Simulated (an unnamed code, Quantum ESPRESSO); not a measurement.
# Quantum ESPRESSO and the unnamed code on the carriers of Rb3SeF (invented, antiperovskite type), part 4 of 5

Aim: do two plane-wave programs agree on the gap, masses and deformation potentials of Rb3SeF (invented, antiperovskite type)?

Quantum ESPRESSO 7.5 and the unnamed code; DFT PBEsol, scalar-relativistic, plane waves, GBRV ultrasoft pseudopotentials (the session's first sound run).

So far, hole density-of-states mass at 300 K (m_e): step 5 (transport from the interpolated bands, Quantum ESPRESSO) 4.39.

### 7. Zone-centre phonons and dielectric response, Quantum ESPRESSO

The response to fields and displacements at Γ gives ε∞, the Born charges and the optical modes.

This step: DFT PBEsol, scalar-relativistic, plane waves, GBRV ultrasoft pseudopotentials (Quantum ESPRESSO 7.5).

Input file ph.in:

```
phonons
 &inputph
    prefix='x',
    outdir='./tmp',
    fildyn='g.dyn',
    tr2_ph=1.0d-16,
    epsil=.true.,
 /
0.000000000 0.000000000 0.000000000
```

Input file scf.in:

```
 &control
    calculation='scf',
    prefix='x',
    outdir='./tmp',
    pseudo_dir='./pseudo',
    tprnfor=.true.,
    tstress=.true.,
 /
 &system
    ibrav=0,
    nat=5,
    ntyp=3,
    ecutwfc=45.0,
    ecutrho=270.0,
    occupations='fixed',
    nbnd=22,
 /
 &electrons
    conv_thr=1.0d-12,
    mixing_beta=0.7,
    electron_maxstep=100,
 /
ATOMIC_SPECIES
 F      18.9984  F.upf
 Se     78.9710  Se.upf
 Rb     85.4678  Rb.upf
CELL_PARAMETERS angstrom
     6.402488798    0.000000000    0.000000000
     0.000000000    6.402488798    0.000000000
     0.000000000    0.000000000    6.402488798
ATOMIC_POSITIONS crystal
 F      0.000000000   0.000000000   0.000000000
 Se     0.500000000   0.500000000   0.500000000
 Rb     0.500000000   0.500000000   0.000000000
 Rb     0.500000000   0.000000000   0.500000000
 Rb     0.000000000   0.500000000   0.500000000
K_POINTS automatic
 4 4 4 0 0 0
```

Launch:

```bash
$ OMP_NUM_THREADS=1 mpirun -n 4 ph.x -nk 4 -in ph.in > ph.out
```

The log of the run:

```text
[banner, memory and clock lines left out]
Program PHONON v.7.5

     ./tmp/x.save/

     IMPORTANT: XC functional enforced from input :
     Exchange-correlation= PBESOL
                           (   1   4  10   8   0   0   0)
     Any further DFT definition will be discarded
     Please, verify this is what you really want

     G-vector sticks info

     negative rho (up, down):  2.130E-01 0.000E+00
     Reading collected, re-writing distributed wavefunctions in ./tmp/

     Number and degeneracy of irreps per q-point
       N         xq(1)         xq(2)         xq(3)   N irreps
       1   0.000000000   0.000000000   0.000000000       5
        3   3   3   3   3

     Calculation of q =    0.0000000   0.0000000   0.0000000

     phonons

     bravais-lattice index     =            0
     lattice parameter (alat)  =      12.0990  a.u.
     unit-cell volume          =    1771.1000 (a.u.)^3
     number of atoms/cell      =            5
     number of atomic types    =            3
     kinetic-energy cut-off    =      45.0000  Ry
     charge density cut-off    =     270.0000  Ry
     convergence threshold     =      1.0E-16
     beta                      =       0.7000
     number of iterations used =            4
     Exchange-correlation= PBESOL
                           (   1   4  10   8   0   0   0)

     celldm(1)=   12.09895  celldm(2)=    0.00000  celldm(3)=    0.00000
     celldm(4)=    0.00000  celldm(5)=    0.00000  celldm(6)=    0.00000

     crystal axes: (cart. coord. in units of alat)
               a(1) = (  1.0000  0.0000  0.0000 )
               a(2) = (  0.0000  1.0000  0.0000 )
               a(3) = (  0.0000  0.0000  1.0000 )

     reciprocal axes: (cart. coord. in units 2 pi/alat)
               b(1) = (  1.0000  0.0000  0.0000 )
               b(2) = (  0.0000  1.0000  0.0000 )
               b(3) = (  0.0000  0.0000  1.0000 )

     Atoms inside the unit cell:

     Cartesian axes

     site n.  atom      mass           positions (alat units)
        1  F      18.9984   tau(    1) = (    0.00000    0.00000    0.00000  )
        2  Se     78.9710   tau(    2) = (    0.50000    0.50000    0.50000  )
        3  Rb     85.4678   tau(    3) = (    0.50000    0.50000    0.00000  )
        4  Rb     85.4678   tau(    4) = (    0.50000    0.00000    0.50000  )
        5  Rb     85.4678   tau(    5) = (    0.00000    0.50000    0.50000  )

     Computing dynamical matrix for
                    q = (   0.0000000   0.0000000   0.0000000 )

     49 Sym.Ops. (with q -> -q+G )

     G cutoff = 1001.1506  ( 132931 G-vectors)     FFT grid: ( 64, 64, 64)
     G cutoff =  667.4337  (  72455 G-vectors)  smooth grid: ( 54, 54, 54)
     number of k points=    10
                       cart. coord. in units 2pi/alat
        k(    1) = (   0.0000000   0.0000000   0.0000000), wk =   0.0312500
        k(    2) = (   0.0000000   0.0000000   0.2500000), wk =   0.1875000
        k(    3) = (   0.0000000   0.0000000  -0.5000000), wk =   0.0937500
        k(    4) = (   0.0000000   0.2500000   0.2500000), wk =   0.3750000
        k(    5) = (   0.0000000   0.2500000  -0.5000000), wk =   0.3750000
        k(    6) = (   0.0000000  -0.5000000  -0.5000000), wk =   0.0937500
        k(    7) = (   0.2500000   0.2500000   0.2500000), wk =   0.2500000
        k(    8) = (   0.2500000   0.2500000  -0.5000000), wk =   0.3750000
        k(    9) = (   0.2500000  -0.5000000  -0.5000000), wk =   0.1875000
        k(   10) = (  -0.5000000  -0.5000000  -0.5000000), wk =   0.0312500

     PseudoPot. # 1 for F  read from file:
     ./pseudo/F.upf
     Pseudo is Ultrasoft, Zval =  7.0
     Using radial grid of  799 points,  4 beta functions with:
                l(1) =   0
                l(2) =   0
                l(3) =   1
                l(4) =   1
     Q(r) pseudized with  8 coefficients,  rinner =    0.950   0.950   0.950

     PseudoPot. # 2 for Se read from file:
     ./pseudo/Se.upf
     Pseudo is Ultrasoft + core correction, Zval =  6.0
     Using radial grid of  877 points,  6 beta functions with:
                l(1) =   0
                l(2) =   0
                l(3) =   1
                l(4) =   1
                l(5) =   2
                l(6) =   2
     Q(r) pseudized with  8 coefficients,  rinner =    1.300   1.300   1.300
                                                       1.300   1.300

     PseudoPot. # 3 for Rb read from file:
     ./pseudo/Rb.upf
     Pseudo is Ultrasoft + core correction, Zval =  9.0
     Using radial grid of  881 points,  6 beta functions with:
                l(1) =   0
                l(2) =   0
                l(3) =   1
                l(4) =   1
                l(5) =   2
                l(6) =   2
     Q(r) pseudized with  8 coefficients,  rinner =    1.900   1.900   1.900
                                                       1.900   1.900

     Mode symmetry, O_h (m-3m)  point group:

     Electric field:
     Dielectric constant
     Born effective charges as d Force / d E

     Atomic displacements:
     There are    5 irreducible representations

     Representation     1      3 modes -  To be done

     Representation     2      3 modes -  To be done

     Representation     3      3 modes -  To be done

     Representation     4      3 modes -  To be done

     Representation     5      3 modes -  To be done

     Alpha used in Ewald sum =   2.5000

     negative rho (up, down):  2.130E-01 0.000E+00

     Electric Fields Calculation

      thresh= 1.000E-02 alpha_mix =  0.700 |ddv_scf|^2 =  2.055E-07

      thresh= 4.533E-05 alpha_mix =  0.700 |ddv_scf|^2 =  7.502E-08

      thresh= 2.739E-05 alpha_mix =  0.700 |ddv_scf|^2 =  4.760E-09

      thresh= 6.899E-06 alpha_mix =  0.700 |ddv_scf|^2 =  1.069E-10

      thresh= 1.034E-06 alpha_mix =  0.700 |ddv_scf|^2 =  2.776E-12

      thresh= 1.666E-07 alpha_mix =  0.700 |ddv_scf|^2 =  9.233E-14

      thresh= 3.039E-08 alpha_mix =  0.700 |ddv_scf|^2 =  4.747E-15

      thresh= 6.890E-09 alpha_mix =  0.700 |ddv_scf|^2 =  4.251E-16

      thresh= 2.062E-09 alpha_mix =  0.700 |ddv_scf|^2 =  1.181E-16

      thresh= 1.087E-09 alpha_mix =  0.700 |ddv_scf|^2 =  8.916E-18

     End of electric fields calculation

          Dielectric constant in cartesian axis

          (       2.452339541       0.000000000       0.000000000 )
          (       0.000000000       2.452339541       0.000000000 )
          (       0.000000000       0.000000000       2.452339541 )

          Effective charges (d Force / dE) in cartesian axis without acoustic sum rule applied (asr)

           atom    1  F     Mean Z*:       -1.28357
      Ex  (       -1.28357        0.00000        0.00000 )
      Ey  (        0.00000       -1.28357        0.00000 )
[...]
atom    5  Rb    Mean Z*:        1.06155
      Ex  (        1.47905        0.00000        0.00000 )
      Ey  (        0.00000        0.85280        0.00000 )
      Ez  (        0.00000        0.00000        0.85280 )

          Effective charges Sum: Mean:       -0.04384
             -0.04384        0.00000        0.00000
              0.00000       -0.04384        0.00000
              0.00000        0.00000       -0.04384

          Effective charges (d Force / dE) in cartesian axis with asr applied:
           atom    1  F     Mean Z*:       -1.27480
      E*x (       -1.27480        0.00000        0.00000 )
      E*y (        0.00000       -1.27480        0.00000 )
      E*z (        0.00000        0.00000       -1.27480 )
           atom    2  Se    Mean Z*:       -1.93615
      E*x (       -1.93615        0.00000        0.00000 )
      E*y (        0.00000       -1.93615        0.00000 )
      E*z (        0.00000        0.00000       -1.93615 )
           atom    3  Rb    Mean Z*:        1.07032
      E*x (        0.86157        0.00000        0.00000 )
      E*y (        0.00000        0.86157        0.00000 )
      E*z (        0.00000        0.00000        1.48782 )
           atom    4  Rb    Mean Z*:        1.07032
      E*x (        0.86157        0.00000        0.00000 )
      E*y (        0.00000        1.48782        0.00000 )
      E*z (        0.00000        0.00000        0.86157 )
           atom    5  Rb    Mean Z*:        1.07032
      E*x (        1.48782        0.00000        0.00000 )
      E*y (        0.00000        0.86157        0.00000 )
      E*z (        0.00000        0.00000        0.86157 )

     Representation #   1 modes #   1   2   3

     Self-consistent Calculation

      thresh= 1.000E-02 alpha_mix =  0.700 |ddv_scf|^2 =  6.432E-08

      thresh= 2.536E-05 alpha_mix =  0.700 |ddv_scf|^2 =  3.362E-08

      thresh= 1.834E-05 alpha_mix =  0.700 |ddv_scf|^2 =  1.038E-10

      thresh= 1.019E-06 alpha_mix =  0.700 |ddv_scf|^2 =  4.565E-12

      thresh= 2.137E-07 alpha_mix =  0.700 |ddv_scf|^2 =  1.087E-13

      thresh= 3.296E-08 alpha_mix =  0.700 |ddv_scf|^2 =  5.826E-15

[...]
End of self-consistent calculation

     Convergence has been achieved

     Representation #   2 modes #   4   5   6

     Self-consistent Calculation

[...]
End of self-consistent calculation

     Convergence has been achieved

     Representation #   3 modes #   7   8   9

     Self-consistent Calculation

[...]
End of self-consistent calculation

     Convergence has been achieved

     Representation #   4 modes #  10  11  12

     Self-consistent Calculation

[...]
thresh= 5.994E-09 alpha_mix =  0.700 |ddv_scf|^2 =  2.609E-16

      thresh= 1.615E-09 alpha_mix =  0.700 |ddv_scf|^2 =  1.872E-17

     End of self-consistent calculation

     Convergence has been achieved

     Representation #   5 modes #  13  14  15

     Self-consistent Calculation

      thresh= 1.000E-02 alpha_mix =  0.700 |ddv_scf|^2 =  3.140E-08

      thresh= 1.772E-05 alpha_mix =  0.700 |ddv_scf|^2 =  2.451E-09

      thresh= 4.951E-06 alpha_mix =  0.700 |ddv_scf|^2 =  2.520E-11

      thresh= 5.020E-07 alpha_mix =  0.700 |ddv_scf|^2 =  4.833E-13

      thresh= 6.952E-08 alpha_mix =  0.700 |ddv_scf|^2 =  1.116E-15

      thresh= 3.340E-09 alpha_mix =  0.700 |ddv_scf|^2 =  3.708E-17

     End of self-consistent calculation

     Convergence has been achieved

     Number of q in the star =    1
     List of q in the star:
          1   0.000000000   0.000000000   0.000000000

          Dielectric constant in cartesian axis

          (       2.452339541       0.000000000       0.000000000 )
          (       0.000000000       2.452339541       0.000000000 )
          (       0.000000000       0.000000000       2.452339541 )

          Effective charges (d Force / dE) in cartesian axis without acoustic sum rule applied (asr)

           atom    1  F     Mean Z*:       -1.28357
      Ex  (       -1.28357        0.00000        0.00000 )
      Ey  (        0.00000       -1.28357        0.00000 )
      Ez  (        0.00000        0.00000       -1.28357 )
           atom    2  Se    Mean Z*:       -1.94492
      Ex  (       -1.94492        0.00000        0.00000 )
      Ey  (        0.00000       -1.94492        0.00000 )
      Ez  (        0.00000        0.00000       -1.94492 )
           atom    3  Rb    Mean Z*:        1.06155
      Ex  (        0.85280        0.00000        0.00000 )
      Ey  (        0.00000        0.85280        0.00000 )
      Ez  (        0.00000        0.00000        1.47905 )
           atom    4  Rb    Mean Z*:        1.06155
      Ex  (        0.85280        0.00000        0.00000 )
      Ey  (        0.00000        1.47905        0.00000 )
      Ez  (        0.00000        0.00000        0.85280 )
           atom    5  Rb    Mean Z*:        1.06155
      Ex  (        1.47905        0.00000        0.00000 )
      Ey  (        0.00000        0.85280        0.00000 )
      Ez  (        0.00000        0.00000        0.85280 )

          Effective charges Sum: Mean:       -0.04384
             -0.04384        0.00000        0.00000
              0.00000       -0.04384        0.00000
              0.00000        0.00000       -0.04384

          Effective charges (d Force / dE) in cartesian axis with asr applied:
           atom    1  F     Mean Z*:       -1.27480
      E*x (       -1.27480        0.00000        0.00000 )
      E*y (        0.00000       -1.27480        0.00000 )
      E*z (        0.00000        0.00000       -1.27480 )
           atom    2  Se    Mean Z*:       -1.93615
      E*x (       -1.93615        0.00000        0.00000 )
      E*y (        0.00000       -1.93615        0.00000 )
      E*z (        0.00000        0.00000       -1.93615 )
           atom    3  Rb    Mean Z*:        1.07032
      E*x (        0.86157        0.00000        0.00000 )
      E*y (        0.00000        0.86157        0.00000 )
      E*z (        0.00000        0.00000        1.48782 )
           atom    4  Rb    Mean Z*:        1.07032
      E*x (        0.86157        0.00000        0.00000 )
      E*y (        0.00000        1.48782        0.00000 )
      E*z (        0.00000        0.00000        0.86157 )
           atom    5  Rb    Mean Z*:        1.07032
      E*x (        1.48782        0.00000        0.00000 )
      E*y (        0.00000        0.86157        0.00000 )
      E*z (        0.00000        0.00000        0.86157 )

     Diagonalizing the dynamical matrix

     q = (    0.000000000   0.000000000   0.000000000 )

 **************************************************************************
     freq (    1) =      -2.481239 [THz] =     -82.765228 [cm-1]
     freq (    2) =      -2.481239 [THz] =     -82.765228 [cm-1]
     freq (    3) =      -2.481239 [THz] =     -82.765228 [cm-1]
     freq (    4) =      -0.901165 [THz] =     -30.059633 [cm-1]
     freq (    5) =      -0.901165 [THz] =     -30.059633 [cm-1]
     freq (    6) =      -0.901165 [THz] =     -30.059633 [cm-1]
     freq (    7) =      -0.316561 [THz] =     -10.559344 [cm-1]
     freq (    8) =      -0.316561 [THz] =     -10.559344 [cm-1]
     freq (    9) =      -0.316561 [THz] =     -10.559344 [cm-1]
     freq (   10) =       1.806812 [THz] =      60.268760 [cm-1]
     freq (   11) =       1.806812 [THz] =      60.268760 [cm-1]
     freq (   12) =       1.806812 [THz] =      60.268760 [cm-1]
     freq (   13) =       4.375062 [THz] =     145.936365 [cm-1]
     freq (   14) =       4.375062 [THz] =     145.936365 [cm-1]
     freq (   15) =       4.375062 [THz] =     145.936365 [cm-1]
 **************************************************************************

     Mode symmetry, O_h (m-3m)  point group:

     freq (   1-   3) =        -82.8  [cm-1]   --> T_1u G_15  G_4- I
     freq (   4-   6) =        -30.1  [cm-1]   --> T_2u G_25  G_5-
     freq (   7-   9) =        -10.6  [cm-1]   --> T_1u G_15  G_4- I
     freq (  10-  12) =         60.3  [cm-1]   --> T_1u G_15  G_4- I
     freq (  13-  15) =        145.9  [cm-1]   --> T_1u G_15  G_4- I
```

ε∞:

```
2.45 0.00 0.00
0.00 2.45 0.00
0.00 0.00 2.45
```

Born charge (rows field, columns displacement), before the sum rule (e), principal values of the symmetric part by kind of site:

```csv
atom,atoms with these values,low,middle,high,mean
F1,1,-1.28,-1.28,-1.28,-1.28
Se2,1,-1.94,-1.94,-1.94,-1.94
Rb3,3,0.85,0.85,1.48,1.06
```

In full for F1:

```
-1.28  0.00  0.00
 0.00 -1.28  0.00
 0.00  0.00 -1.28
```

Normalised displacements of the dynamical-matrix file; no sum rule. The modes at Γ (shares of kinetic energy by element, %) (negative means imaginary):

```
mode  frequency (cm⁻¹)          symmetry  F %  Se %  Rb %
   1             -82.8  T_1u G_15 G_4- I   77     2    21
   2             -82.8  T_1u G_15 G_4- I   77     2    21
   3             -82.8  T_1u G_15 G_4- I   77     2    21
   4             -30.1    T_2u G_25 G_5-    0     0   100
   5             -30.1    T_2u G_25 G_5-    0     0   100
   6             -30.1    T_2u G_25 G_5-    0     0   100
   7             -10.6  T_1u G_15 G_4- I    5    24    72
   8             -10.6  T_1u G_15 G_4- I    5    24    72
   9             -10.6  T_1u G_15 G_4- I    5    24    72
  10              60.3  T_1u G_15 G_4- I   18    30    52
  11              60.3  T_1u G_15 G_4- I   18    30    52
  12              60.3  T_1u G_15 G_4- I   18    30    52
  13             145.9  T_1u G_15 G_4- I    0    44    56
  14             145.9  T_1u G_15 G_4- I    0    44    56
  15             145.9  T_1u G_15 G_4- I    0    44    56
```

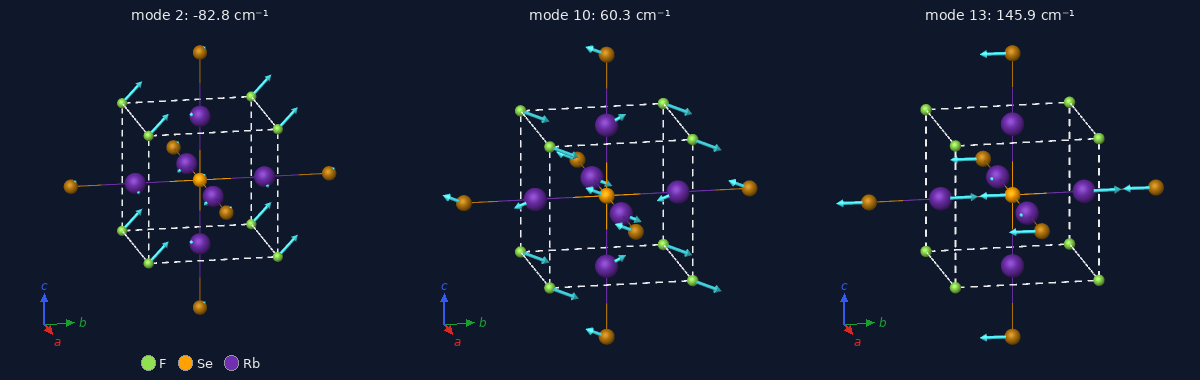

Displacement patterns of modes 2, 10 and 13 at Γ; arrows are exaggerated. Some periodic images of atoms are drawn too.

(Part 4 of 5 ends here.)

[Launcher and loader lines and one remark on files are left out of these logs.]

[Logs are printed without paths, hosts, clocks, repeated set-up lines and the standing remarks that a program may print on its own settings, such as how far it seeks lower states.]

[Hosts, paths, dates, database ids (printed as entryN), source tags and the programs' standing remarks are cut or masked in the printed files.]
